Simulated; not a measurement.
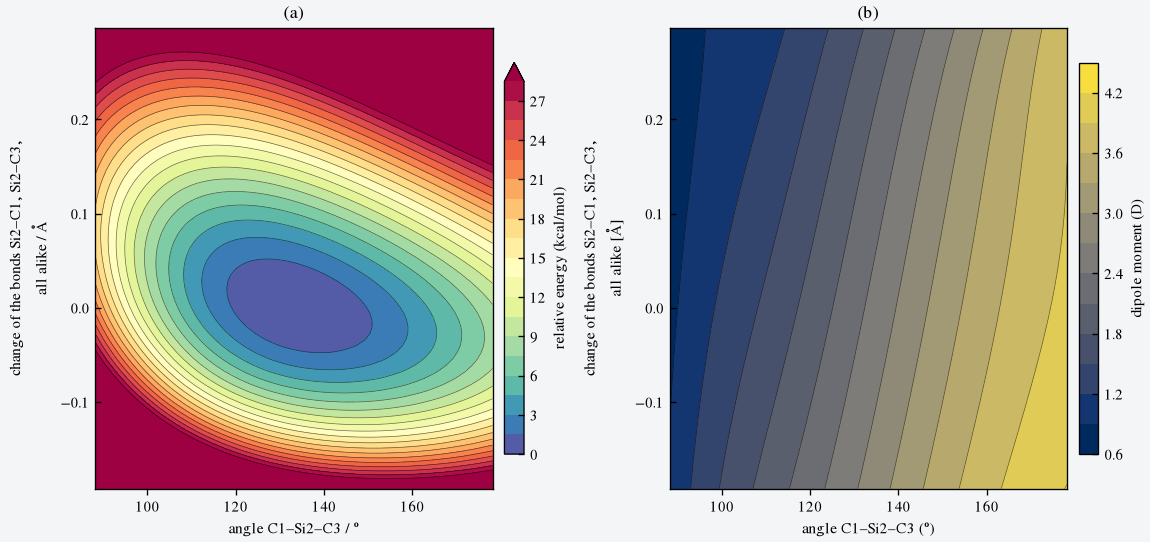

C2H6Si2, SMILES C#[Si]C[SiH3]. Coordinates scanned: (1) angle C1–Si2–C3; (2) change of the bonds Si2–C1, Si2–C3, all alike. Nothing is relaxed (all other coordinates rigid). The grid has 9 × 9 points. Points are written as (first, second). Energies: kcal/mol, counted from the relaxed molecule at the same level. These are results of RKS PBE0-D4/def2-TZVP, not measurements.

Panel (a) is the energy; panel (b) is the computed dipole moment, in D.

Drawn: filled contours, one colour for all values above the top of the scale. Between grid points the surface is interpolated.

**How does the dipole moment vary over the map, and what is it at the lowest grid point?**

Leaving out the highest fifth of the energies, it runs from 0.73 D at (88.2°, 0.236 Å) to 4.11 D at (178.2°, −0.131 Å). At the lowest grid point, (133.2°, −0.009 Å), it is 2.45 D.

Cost: the run behind this (10 atoms in its input) took 13 min on one thread of Arm Neoverse V1. The host was shared with other jobs. The program was a development build.
